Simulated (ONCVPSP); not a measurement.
**Pseudopotential generation, with input and output: Ge**

- system: germanium (Ge, Z = 32), core [Ar] 3d10, reference valence 4s2 4p2, valence charge 4.
- method: ONCV potential, PBE, scalar-relativistic, made with ONCVPSP 4.0.1

### Log (extracts)
```
ONCVPSP  (Optimized Norm-Conservinng Vanderbilt PSeudopotential)
scalar-relativistic version 4.0.1

#   n    l    f        energy (Ha)
    1    0    2.00    -4.0281571E+02
    2    0    2.00    -5.0412488E+01
    2    1    6.00    -4.4051811E+01
    3    0    2.00    -6.1919266E+00
    3    1    6.00    -4.2489733E+00
    3    2   10.00    -1.0771536E+00
    4    0    2.00    -4.3112376E-01
    4    1    2.00    -1.4315416E-01

Reference configufation results
  iterations    25
  all-electron total energy (Ha)   -2.09883316D+03

Begin loop to  construct optimized pseudo wave functions
and semi-local pseudopoentials for all angular momenta

   Wellstate for l =  0  n =  6
     eigenvalue =   1.9689
     asymptotic potential =   2.4689
     half-point radius =  3.9058

Calculating optimized projector #   1

 for l=   0

    Fraction of norm inside rc  0.450491
    Optimizing pswf for qcut=   4.10 a_B^-1,  ecut=   8.42 Ha
    Residual kinetic energy error=  5.11D-04 Ha

    Energy error per electron        Cutoff
         Ha          eV             Ha
         0.01000     0.27211        5.19
         0.00100     0.02721        7.67
         0.00010     0.00272       25.67
         0.00001     0.00027       47.03

Calculating optimized projector #   2

 for l=   0

    Fraction of norm inside rc  0.108032
    Optimizing pswf for qcut=   4.10 a_B^-1,  ecut=   8.42 Ha
    Residual kinetic energy error=  2.10D-03 Ha

    Energy error per electron        Cutoff
         Ha          eV             Ha
         0.01000     0.27211        6.98
         0.00100     0.02721        9.60
         0.00010     0.00272       27.43
         0.00001     0.00027       50.51

   Wellstate for l =  1  n =  6
     eigenvalue =   1.3568
     asymptotic potential =   1.8568
     half-point radius =  5.1079

Calculating optimized projector #   1

 for l=   1

    Fraction of norm inside rc  0.367926
    Optimizing pswf for qcut=   3.70 a_B^-1,  ecut=   6.84 Ha
    Residual kinetic energy error=  4.82D-05 Ha

    Energy error per electron        Cutoff
         Ha          eV             Ha
         0.01000     0.27211        1.79
         0.00100     0.02721        2.70
         0.00010     0.00272        5.68
         0.00001     0.00027       26.22

Calculating optimized projector #   2

 for l=   1

    Fraction of norm inside rc  0.132386
    Optimizing pswf for qcut=   3.70 a_B^-1,  ecut=   6.84 Ha
    Residual kinetic energy error=  4.63D-04 Ha

    Energy error per electron        Cutoff
         Ha          eV             Ha
         0.01000     0.27211        3.00
         0.00100     0.02721        5.59
         0.00010     0.00272       13.46
         0.00001     0.00027       36.44

   Wellstate for l =  2  n =  4
     eigenvalue =   0.1100
     asymptotic potential =   0.6100
     half-point radius = 11.3920

Calculating optimized projector #   1

 for l=   2

    Fraction of norm inside rc  0.013420
    Optimizing pswf for qcut=   5.11 a_B^-1,  ecut=  13.06 Ha
    Residual kinetic energy error=  2.54D-04 Ha

    Energy error per electron        Cutoff
         Ha          eV             Ha
         0.01000     0.27211        1.46
         0.00100     0.02721        9.82
         0.00010     0.00272       32.36
         0.00001     0.00027       95.11

Construct Vanderbilt / Kleinmman-Bylander projectors

B matrix Hermiticity error, ll=   0
   1   2   -1.4209E-04

  Orthonormal projector coefficients  6.2439E+00 -2.1395E+00

B matrix Hermiticity error, ll=   1
   1   2   -5.6928E-05

  Orthonormal projector coefficients  3.4609E+00 -1.5908E+00

Model core correction analysis
  based on d2Exc/dn_idn_j

d2excae - all-electron derivatives

   -2.443453D-02   -1.332910D-02
   -1.470144D-02   -8.587183D-03

d2excps - pseudofunction derivatives with no core correction

   -3.424568D-02   -1.698111D-02
   -1.858014D-02   -9.845641D-03

rms 2nd derivative error    5.617470E-03

Polynomial model core charge

d2excps - pseudofunction derivatives with core correction

   -2.496863D-02   -1.340221D-02
   -1.477479D-02   -8.481735D-03

rms 2nd derivative error    2.770904E-04

Pseudoatom total energy   -3.851670

Diagnostic tests using Vanderbilt-Kleinman-Bylander pseudopotentials
  1 or more projectors used as specified by nproj input data

   l    rcore       rmatch      e in        delta e   norm test  slope test

   0   1.9083862   1.9663290  -0.4311238  -0.0000023   1.0000363   1.0000499
   0   1.9083862   1.9663290   1.9688762   0.0000065   1.0001755   1.0001755

   1   2.3110091   2.3811764  -0.1431542   0.0000136   1.0000463   1.0005972
   1   2.3110091   2.3811764   1.3568458   0.0000087   1.0001179   1.0001179

   2   1.8521509   1.9083862   0.1100000  -0.0005897   0.9998342   0.9998342

 Testing for bound ghosts
   n   l    E NL Schr. Eq   E Basis Diag.   E Cutoff

   1   0       -0.431126       -0.428240     71.67

   2   1       -0.143141       -0.136451     41.37

 Testing for highly-localized positive-energy ghosts
       l    <radius>/rc     E Basis Diag.   E Cutoff

       0        0.218495        0.577720     71.67  WARNING - GHOST(+)

Test configuration 0

   n   l     f        eae           eps        diff
   1   0  2.0000 -402.81570560
   2   0  2.0000  -50.41248757
   2   1  6.0000  -44.05181077
   3   0  2.0000   -6.19192659
   3   1  6.0000   -4.24897334
   3   2 10.0000   -1.07715362
   4   0  2.0000   -0.43112376   -0.43112605   -2.29D-06
   4   1  2.0000   -0.14315416   -0.14314053    1.36D-05

    Total energies and differences
      AE_ref= -2.09883316D+03  AE_tst= -2.09883316D+03  dif=  0.00D+00
      PS_ref= -3.85167003D+00  PS_tst= -3.85167003D+00  dif= -8.88D-16
      PSP excitation error=  8.88D-16

Test configuration 1

   n   l     f        eae           eps        diff
   1   0  2.0000 -403.15060002
   2   0  2.0000  -50.74465659
   2   1  6.0000  -44.38432619
   3   0  2.0000   -6.52362329
   3   1  6.0000   -4.58069972
   3   2 10.0000   -1.40818962
   4   0  2.0000   -0.72980429   -0.73093580   -1.13D-03
   4   1  1.0000   -0.41315242   -0.41383250   -6.80D-04

    Total energies and differences
      AE_ref= -2.09883316D+03  AE_tst= -2.09855959D+03  dif=  2.74D-01
      PS_ref= -3.85167003D+00  PS_tst= -3.57784313D+00  dif=  2.74D-01
      PSP excitation error= -2.57D-04

Test configuration 2

   n   l     f        eae           eps        diff
   1   0  2.0000 -403.55957955
   2   0  2.0000  -51.14734444
   2   1  6.0000  -44.78776752
   3   0  2.0000   -6.92516083
   3   1  6.0000   -4.98220147
   3   2 10.0000   -1.80786425
   4   0  2.0000   -1.07491036   -1.07971378   -4.80D-03

    Total energies and differences
      AE_ref= -2.09883316D+03  AE_tst= -2.09799220D+03  dif=  8.41D-01
      PS_ref= -3.85167003D+00  PS_tst= -3.00851496D+00  dif=  8.43D-01
      PSP excitation error= -2.20D-03

Test configuration 3

   n   l     f        eae           eps        diff
   1   0  2.0000 -404.08879965
   2   0  2.0000  -51.66384468
   2   1  6.0000  -45.30535013
   3   0  2.0000   -7.44173834
   3   1  6.0000   -5.49827965
   3   2 10.0000   -2.31871468
   4   0  1.0000   -1.48670540   -1.49969885   -1.30D-02

    Total energies and differences
      AE_ref= -2.09883316D+03  AE_tst= -2.09671363D+03  dif=  2.12D+00
      PS_ref= -3.85167003D+00  PS_tst= -1.72115086D+00  dif=  2.13D+00
      PSP excitation error= -1.10D-02

Test configuration 4

   n   l     f        eae           eps        diff
   1   0  2.0000 -403.21702464
   2   0  2.0000  -50.80837881
   2   1  6.0000  -44.44803262
   3   0  2.0000   -6.58942677
   3   1  6.0000   -4.64628796
   3   2 10.0000   -1.47187159
   4   0  1.0000   -0.76580823   -0.76780413   -2.00D-03
   4   1  2.0000   -0.44188817   -0.44314563   -1.26D-03

    Total energies and differences
      AE_ref= -2.09883316D+03  AE_tst= -2.09823926D+03  dif=  5.94D-01
      PS_ref= -3.85167003D+00  PS_tst= -3.25688692D+00  dif=  5.95D-01
      PSP excitation error= -8.85D-04
```

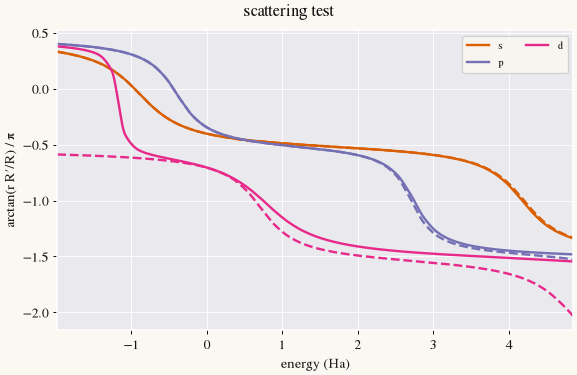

*Unwrapped phase arctan(r R′/R) in units of π against energy, all-electron (solid) and pseudo (dashed); the pseudo phase is matched to the all-electron one at the reference energy. Here R(r) is the radial function. Not drawn: f: not judged.*

- Range over which the phases agree within 0.05 rad: s: up to about 0.6 Ha; p: up to about 2.5 Ha; d: between about -0.4 and 0.4 Ha.
- Poles, where the radial function vanishes at the test radius: s: all-electron at 1.2 Ha, pseudo at 1.2 Ha; p: all-electron at 0.9 Ha, pseudo at 0.9 and 4.5 Ha; d: all-electron at -1.0 and 3.6 Ha, pseudo at 2.1 Ha.
- Ghost states: Going away from the reference energies, the phases part by more than π/2 in: d at about -1.2 Ha (below its reference energy, pseudo phase lower, at the 3d core level, which only the all-electron atom has). Such a step is either a state that only one of the two atoms has or an ordinary level shifted in energy. The separate test gives: no bound ghost flagged; GHOST(+) flagged for s at 15.7 eV.

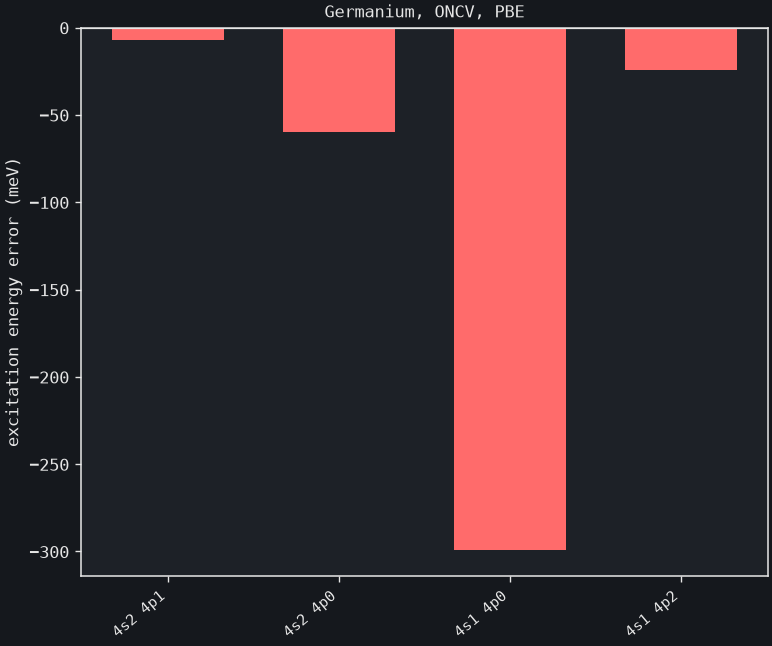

*Errors, all-electron minus pseudo, of the energies of valence configurations relative to the unpolarised reference 4s2 4p2.*

- Worst configuration: 4s1 4p0 (charge +3): the error is -299 meV on an all-electron energy of +57.68 eV relative to the reference, or 0.52 %.

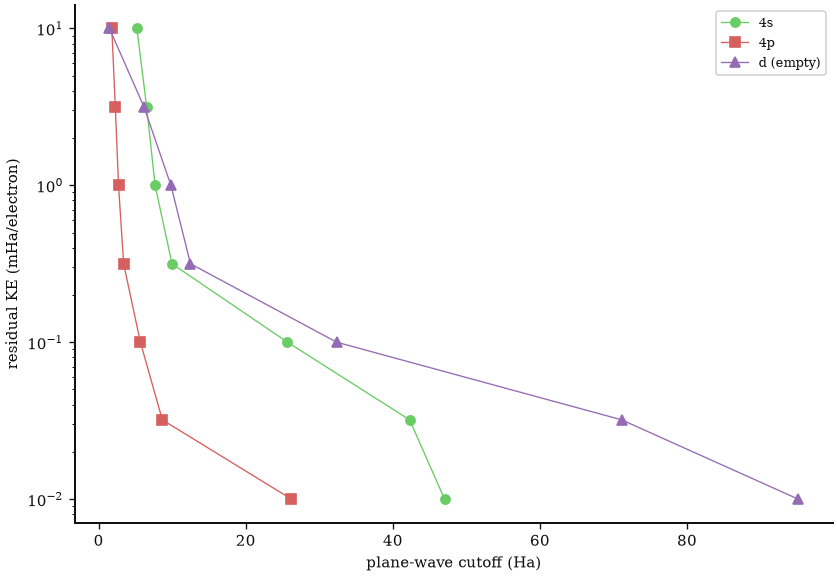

*Residual kinetic energy of the pseudo-waves (the first of each channel, and further valence shells) beyond the plane-wave cutoff, as the generator prints it.*

- Cutoffs for 1 mHa per electron: d (empty): 9.8 Ha; 4s: 7.7 Ha; 4p: 2.7 Ha.
- Hardest wave at 1 mHa per electron: d (empty), with rc = 1.85 bohr and qcut = 5.1 1/bohr. The optimisation minimises, but can't always remove, the kinetic energy above qcut²/2 = 13.0 Ha, and a larger rc would as a rule soften the wave at some cost in transferability.
- Cutoffs for the occupied states: 7.7 Ha for 1 mHa and 26 Ha for 0.1 mHa per electron. The first is set by 4s.

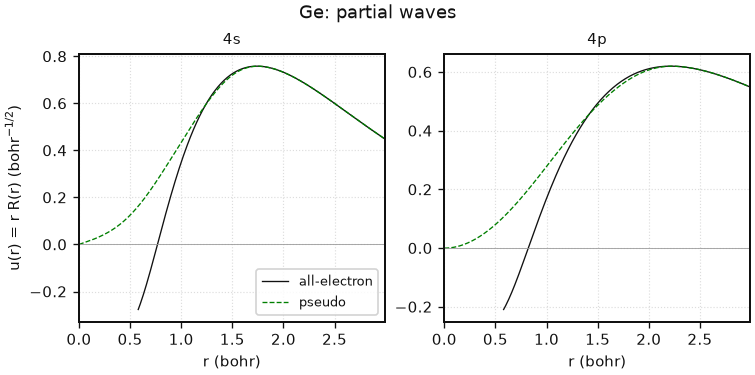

*All-electron valence functions (solid) with their pseudo partners (dashed). The innermost oscillations of some all-electron curves aren't drawn. Reference configuration 4s2 4p2.*

- Matching radii: 4s at 1.90 bohr; 4p at 2.30 bohr. The curves merge smoothly, so the plot gives these only roughly.
- Nodes of the pseudo-waves: 4s has no node; 4p has no node.
- Cutoffs needed: 7.7 Ha (loose) and 26 Ha (tight), as the cutoffs at which the residual kinetic energy of the hardest occupied pseudo-wave falls to 1 and 0.1 mHa per electron.

### The input
```
# ATOM AND REFERENCE CONFIGURATION
# atsym  z   nc   nv     iexc    psfile
  Ge 32.00    6    2        4      upf
#
#   n    l    f
    1    0    2.00
    2    0    2.00
    2    1    6.00
    3    0    2.00
    3    1    6.00
    3    2   10.00
    4    0    2.00
    4    1    2.00
#
# PSEUDOPOTENTIAL AND OPTIMIZATION
# lmax
    2
#
#   l,   rc,      ep,       ncon, nbas, qcut
    0    1.90    0.00    4    8    4.10
    1    2.30    0.00    3    7    3.70
    2    1.85    0.11    3    8    5.10
#
# LOCAL POTENTIAL
# lloc, lpopt,  rc(5),   dvloc0
    2    5    1.85    0.00
#
# VANDERBILT-KLEINMAN-BYLANDER PROJECTORs
# l, nproj, debl
    0    2    2.40
    1    2    1.50
    2    0    3.70
#
# MODEL CORE CHARGE
# icmod, fcfact, rcfact
    1    0.50    0.00
#
# LOG DERIVATIVE ANALYSIS
# epsh1, epsh2, depsh
   -2.00    5.00    0.02
#
# OUTPUT GRID
# rlmax, drl
    6.00    0.01
#
# TEST CONFIGURATIONS
# ncnf
    4
# nvcnf
#   n    l    f
    2
    4    0    2.00
    4    1    1.00
#
    2
    4    0    2.00
    4    1    0.00
#
    2
    4    0    1.00
    4    1    0.00
#
    2
    4    0    1.00
    4    1    2.00
#
```

Launched with:
```bash
oncvpsp.x < Ge.dat > Ge.out
```

### Key numbers

- outcome: generated
- cutoffs needed: 7.7 Ha and 26 Ha (the cutoffs at which the residual kinetic energy of the hardest occupied pseudo-wave falls to 1 and 0.1 mHa per electron)
- ghost test: no bound ghost flagged; GHOST(+) flagged for s at 15.7 eV
- largest excitation error: -299 meV (all-electron minus pseudo) for 4s1 4p0, out of 4 test configurations
- rms error of d²Exc/dni dnj: 5.62 mHa without and 0.28 mHa with the model core
- range over which the phases arctan(r R′/R) at the test radius agree within 0.05 rad (a looser test near the poles than one of phase shifts): s: up to about 0.6 Ha; p: up to about 2.5 Ha; d: between about -0.4 and 0.4 Ha; f: not judged, local potential alone
- hardware: 1 CPU thread, shared host
- wall time: 7.5 s
